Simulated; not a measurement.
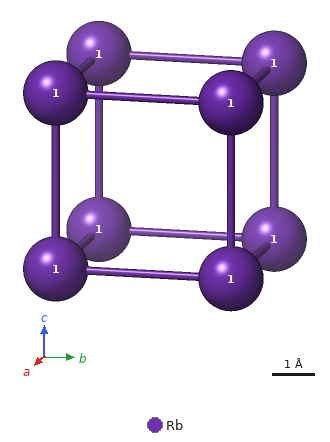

Fig. 1: The input geometry (ball-and-stick view of the cell of the calculation, seen slightly off an axis; atoms are numbered from 1 in the order of the input). An atom can appear more than once, as a periodic image.

**Geometry relaxation of Rb**

The run: geometry relaxation of Rb (1 atom in the cell). Method and program: DFT, LDA, PAW with the program's default frozen-core files, scalar-relativistic, no spin polarisation.

The structure was built on a prototype by a generator; it need not be a known phase. It belongs to a series of runs on one base structure; here: cell relaxed at zero pressure. Figures and captions count atoms from 1; the log counts them from 0 in places.

The program's output:
```
Engine: dft, aarch64-unknown-linux-gnu
Pseudopotentials: kind: paw
Pseudopotential: Rb, paw, valence charge 9, recommended cutoff 420 eV (normal), Rb.paw
Functional definition: SPW92
  exchange = slater_x
  correlation = pw_c
Crystal: 1 atoms, lattice volume = 83.712 Å³
Basis set: ecut = 420 eV, 1647 PW (Γ)
Bands: 9, of which v1, the nominal top of the filled ones, is band 5 counted from 1 (4 counted from 0)
Symmetry: 48 space group operations
Space group: Pm-3m (ITA 221), of the structure as read, at distance tolerance 4.4e-5 Å
k-points: 56 of 1000
Non-local potential: Rb, projectors of the file, l = 0: 3, l = 1: 2, l = 2: 2
PAW form: soft (Blöchl's): semilocal exchange-correlation on the pseudo side does not see the compensation charge
PAW frozen core: Rb, regenerated for the run's functional, and the local potential with it (the file was generated under x = pbe(κ = 0.804, μ = 0.2195149727645171), c = pbe(β = 0.06672455060314922))
PAW one-centre angular grid: Rb, 110 points (default); XC on 64 Gauss nodes
Initial density: superposition of atomic densities (neutral atoms: chi_scale 0, normalization atom), corrected by the library's trained network
Initial wavefunctions: pseudopotential atomic-orbital guess
Functional: x = slater, c = lda
SCF iter   1: F=—  HF=-3170.662367 eV  |F-HF|=—  |Δ(HF+E_count)|=         —  Δρ=3.01e-3  dr2=4.46e-3  ethr=1.77e-3  ⟨swp⟩=7.0  Hψ=4191  notcnv=0
preconditioner: auto → none  [metal: Δε(μ)=0.014 eV  Ē_g=3.528 eV  σ=0.050 eV  W_gap=0.07  n_scr=6 (ndim 8)  ℏωp=4.1 eV  f_vac=0.000  D(μ)=0.77/eV (n_scr^D=0)  sad-step TF]
SCF iter   2: F=—  HF=-3170.661987 eV  |F-HF|=—  |Δ(HF+E_count)|=   3.80e-4  Δρ=1.58e-3  dr2=1.69e-3  ethr=4.95e-5  ⟨swp⟩=1.9  Hψ=1082  notcnv=0
SCF iter   3: F=—  HF=-3170.662162 eV  |F-HF|=—  |Δ(HF+E_count)|=   1.75e-4  Δρ=2.34e-4  dr2=7.29e-5  ethr=1.87e-5  ⟨swp⟩=2.1  Hψ=756  notcnv=0
SCF iter   4: F=—  HF=-3170.662183 eV  |F-HF|=—  |Δ(HF+E_count)|=   2.11e-5  Δρ=1.50e-4  dr2=2.11e-5  ethr=8.10e-7  ⟨swp⟩=2.0  Hψ=754  notcnv=0
SCF iter   5: F=—  HF=-3170.662174 eV  |F-HF|=—  |Δ(HF+E_count)|=   8.89e-6  Δρ=2.59e-5  dr2=5.99e-7  ethr=2.35e-7  ⟨swp⟩=2.4  Hψ=721  notcnv=0
SCF iter   6: F=-3170.662174 eV  HF=-3170.662174 eV  |F-HF|=2.65e-9  |Δ(HF+E_count)|=   2.99e-7  Δρ=1.97e-6  dr2=3.71e-9  ethr=1.11e-9  ⟨swp⟩=5.0  Hψ=1595  notcnv=0
SCF 1 converged in 6 iterations: F = -3170.662174 eV  dr2 = 3.71e-9
  greatest PAW one-centre occupation: 0.976 electrons in one spin orbital (limit 2), on the Rb atom at site 0 (counted from 0), in its partial waves of l = 0
relax step   1: F+E_penalty+E_count = -3170.66217361 eV  Δ(F+E_penalty+E_count) = +0.000e0 eV  max|allowed force component| = 0.000e0 eV/Å  Δτ_max = 0.0000 Å  P = +0.022 GPa  Ω = 83.712 Å³  (6 SCF iters, dr2 threshold 1.00e-7 eV, accepted)
Initial density: handed on by an earlier stage of this run
Initial wavefunctions: pseudopotential atomic-orbital guess (no wavefunctions were taken with the density)
iter 1 solved again at ethr=9.21e-8 eV; its pass at ethr=3.10e-3 eV (dr2=8.29e-6 eV) is discarded
SCF iter   1: F=—  HF=-3170.662174 eV  |F-HF|=—  |Δ(HF+E_count)|=         —  Δρ=1.79e-6  dr2=3.17e-9  ethr=9.21e-8  ⟨swp⟩=3.9  Hψ=5979  notcnv=0
preconditioner: auto → none  [metal: Δε(μ)=0.021 eV  Ē_g=3.529 eV  σ=0.050 eV  W_gap=0.10  n_scr=6 (ndim 8)  ℏωp=4.1 eV  f_vac=0.000  D(μ)=0.77/eV (n_scr^D=0)]
SCF iter   2: F=—  HF=-3170.662174 eV  |F-HF|=—  |Δ(HF+E_count)|=   1.78e-7  Δρ=4.62e-7  dr2=1.96e-10  ethr=3.52e-11  ⟨swp⟩=2.6  Hψ=842  notcnv=0
SCF iter   3: F=-3170.662174 eV  HF=-3170.662174 eV  |F-HF|=5.91e-12  |Δ(HF+E_count)|=  2.41e-11  Δρ=8.56e-8  dr2=8.85e-12  ethr=1.00e-12  ⟨swp⟩=4.7  Hψ=2308  notcnv=0
SCF 2 converged in 3 iterations: F = -3170.662174 eV  dr2 = 8.85e-12
relax step   2: F+E_penalty+E_count = -3170.66217361 eV  Δ(F+E_penalty+E_count) = -1.435e-9 eV  max|allowed force component| = 0.000e0 eV/Å  Δτ_max = 0.0000 Å  P = +0.022 GPa  Ω = 83.712 Å³  stress off target by 2.15e-2 GPa  SCF on the basis re-selected at this cell (its energy is not comparable with the rows above)  (3 SCF iters)
basis re-selected at this cell: Δ(F+E_penalty+E_count) = -1.435e-9 eV, ΔP = -0.000 GPa vs the last step (what re-selecting the basis moved, of the pressure what is left beyond the Pulay correction that the steps carried, after the strain that the cell walked since its last selection, with what the two solves' SCF thresholds leave and, on support functions, any second-order correction that the steps lacked; it is no measure of the basis error at this ecutwfc). This SCF's stress stands 2.15e-2 GPa from its target on what of the cell is left free (relax.cell.stress_tol is 5.00e-2 GPa) and its largest allowed force component is 0.00e0 eV/Å (relax.f_tol is 5.00e-3 eV/Å): within both
SCF converged after 3 iterations
Free energy (F): -3170.662174 eV
Harris-Foulkes:  -3170.662174 eV  (|F-HF|=5.91e-12)
Internal energy: -3170.655872 eV  (E = F + TS)
E sigma→0 (E₀):  -3170.659023 eV
Entropy (-TS):   -0.006301 eV (-6.301 meV/atom)
Fermi energy:    2.118971 eV
--- Per-component energies (eV) ---
  E_band       = -118.095604
  E_kinetic    = 191.006549
  E_local      = -708.327887  (includes V_loc(G=0)·N_el)
  E_nonlocal   = 178.114288
  E_hartree    = 197.673673
  E_xc         = -127.467703
  E_vxc        = -134.298282  (∫ρ·V_xc dr)
  E_paw        = -2523.672804  (= ΣΔE_a)
  E_vpaw       = -39.937648  (= ΣTr[D̂ρ^β])
  E_aug_tail   = -0.000002  (compensation charges beyond the density's cutoff)
  E_ewald      = -378.253246
  E_core_change = 0.271259  (= ΣΔE_core)
  E_smearing   = -0.006301  (= −TS)
  E_closure    = -0.000000  (closes the sum)
  Σ components = -3170.662174   (vs F -3170.662174, Δ=0.00e0)
--- Forces (eV/Å), atoms counted from 1 ---
  atom   1  Rb    -0.00000000     0.00000000    -0.00000000
  max |Σ_I F_I| component: 3.29e-32 eV/Å
--- Stress (GPa, compression-positive) ---
        0.021541      -0.000000       0.000000
        0.000000       0.021541       0.000000
        0.000000       0.000000       0.021541
  P = ⅓ Tr σ = 0.0215 GPa (0.215 kbar)
--- Relaxed structure (1 steps of the walk, 1 accepted, 1 SCFs on fresh bases) ---
  F+E_penalty+E_count = -3170.66217361 eV   max|allowed force component| = 0.000e0 eV/Å   (the final SCF, on the basis selected at the relaxed cell)
  cell:  # Å, volume = 83.7119 Å³
    - [4.3745061538, 0.0, 0.0]
    - [0.0, 4.3745061538, 0.0]
    - [0.0, 0.0, 4.3745061538]
  atoms:
    - { symbol: Rb, position: [0.0, 0.0, 0.0] }
```

Trajectory as extended XYZ (Å, eV, eV/Å), 2 frames, from step=1 to step=2:
```
1
Lattice="4.3745 0.0000 0.0000 0.0000 4.3745 0.0000 0.0000 0.0000 4.3745" Properties=species:S:1:pos:R:3:forces:R:3 step=1 energy=-3170.66217 pressure_GPa=0.02
Rb    0.0000    0.0000    0.0000    0.0000   0.0000   0.0000
1
Lattice="4.3745 0.0000 0.0000 0.0000 4.3745 0.0000 0.0000 0.0000 4.3745" Properties=species:S:1:pos:R:3:forces:R:3 step=2 energy=-3170.66217 pressure_GPa=0.02
Rb    0.0000    0.0000    0.0000    0.0000   0.0000   0.0000
```

This output came from the following input.

Input file:
```yaml
crystal:
  lattice:
    - [4.3745061538, 0.0, 0.0]
    - [0.0, 4.3745061538, 0.0]
    - [0.0, 0.0, 4.3745061538]
  atoms:
    - { symbol: Rb, position: [0.0, 0.0, 0.0] }
kpoints:
  mp_grid: { grid: [10, 10, 10] }
scf:
  occupations: { method: fermi_dirac, width: 0.05 }
hamiltonian:
  xc: lda
  pseudopotentials: { kind: paw }
output:
  forces: true
  stress: true
relax:
  f_tol: 0.005
  max_steps: 40
  cell: {}
```

Command:
```bash
dft run input.yaml --threads 1 --pin off --max-ram 2048MiB --backend cpu --events-out ev --progress --plain --runs-dir out
```

Summary:

```json
{"quantity": "outcome", "value": "converged"}
{"quantity": "space group (tolerance 0.01 Å)", "value": "Pm-3m (221)"}
{"quantity": "electrons treated", "value": "9"}
{"quantity": "free energy", "value": "−3170.6622 eV"}
{"quantity": "Fermi energy", "value": "2.119 eV"}
{"quantity": "pressure", "value": "0.02 GPa"}
{"quantity": "final volume", "value": "83.71 Å³"}
{"quantity": "largest force (length of the vector) at the end", "value": "under 0.001 eV/Å"}
{"quantity": "final cell", "value": "a = 4.375 Å, b = 4.375 Å, c = 4.375 Å, α = 90.00°, β = 90.00°, γ = 90.00°"}
{"quantity": "hardware", "value": "1 thread of Arm Neoverse V1, 112 GiB of memory available, shared host"}
{"quantity": "wall time", "value": "4.4 s"}
{"quantity": "peak memory", "value": "0.31 GiB"}
```
